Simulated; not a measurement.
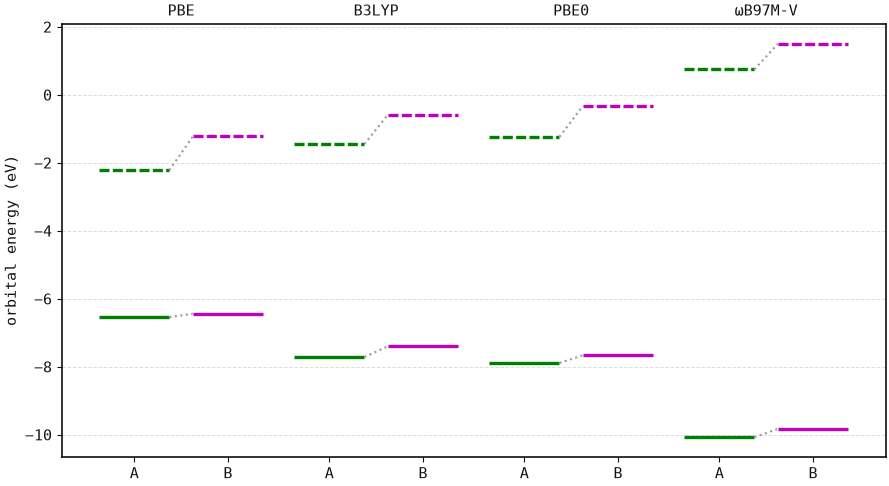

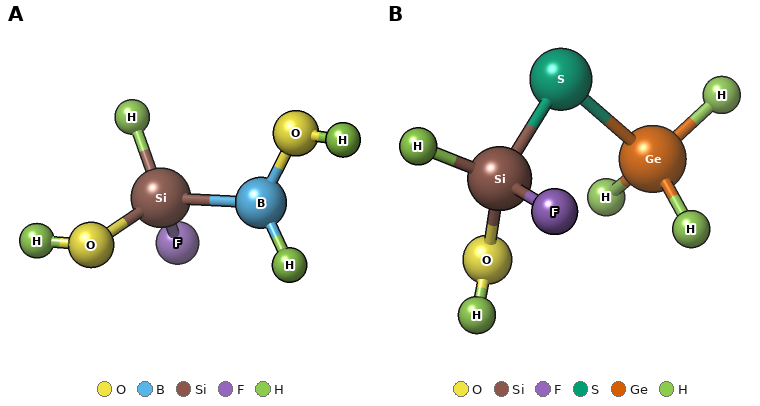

One change: A, BSiH₄O₂F (SMILES OB[Si@H](O)F), becomes B, GeSiH₅SOF (SMILES O[Si@@H](F)[S][GeH3]). BH₂O (bound through B) on Si is replaced by GeH₃S (bound through S). HOMO (solid) and LUMO (dashed) computed in def2-TZVPP at PBE0-D4/def2-TZVP geometries, both minima by their frequencies, gas phase. Empty levels above zero depend strongly on the basis.

What does the change do to HOMO and LUMO?

PBE: the HOMO rises by 0.10 eV, the LUMO rises by 0.99 eV, and the separation goes from 4.32 to 5.22 eV. B3LYP: the HOMO rises by 0.31 eV, the LUMO rises by 0.86 eV, and the separation goes from 6.27 to 6.81 eV. PBE0: the HOMO rises by 0.23 eV, the LUMO rises by 0.91 eV, and the separation goes from 6.65 to 7.34 eV. ωB97M-V: the HOMO rises by 0.25 eV, the LUMO rises by 0.75 eV, and the separation goes from 10.82 to 11.33 eV.

Do the functionals agree on the effect?

They agree on the direction for both levels; the HOMO shift lies between 0.10 and 0.31 eV and the LUMO shift between 0.75 and 0.99 eV, while the separations themselves differ by up to 6.5 eV between functionals.

Known limits of this run: one conformer of each flexible molecule.
